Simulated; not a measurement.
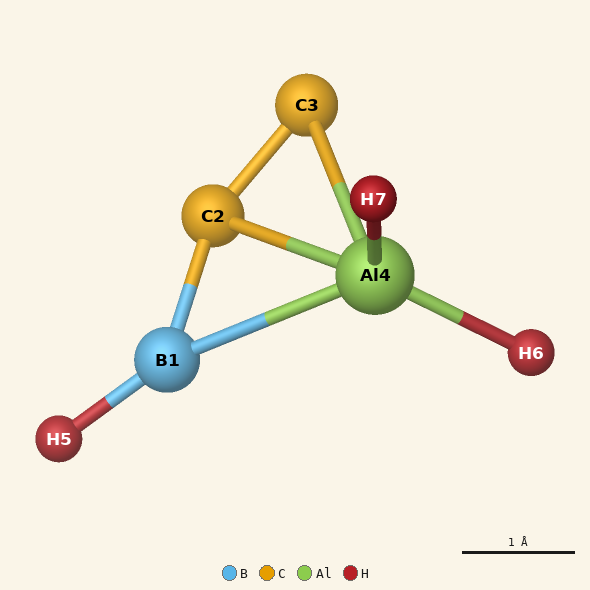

Charge −1, singlet. The geometry was computed by an optimisation with PBE-D4/def2-SVPD. No frequency run is at hand to confirm it as a minimum.

Give the bond lengths.

| bond | length (Å) |
| --- | --- |
| B1–C2 | 1.484 |
| B1–Al4 | 2.166 |
| B1–H5 | 1.215 |
| C2–C3 | 1.299 |
| C2–Al4 | 2.106 |
| C3–Al4 | 2.238 |
| Al4–H6 | 1.624 |
| Al4–H7 | 1.624 |

Time and hardware: a run of the calculation behind this (7 atoms in its input) took 15 s (wall time) on 2 threads of Arm Neoverse V2. The host was shared, so the time is rough. The program was a development build.
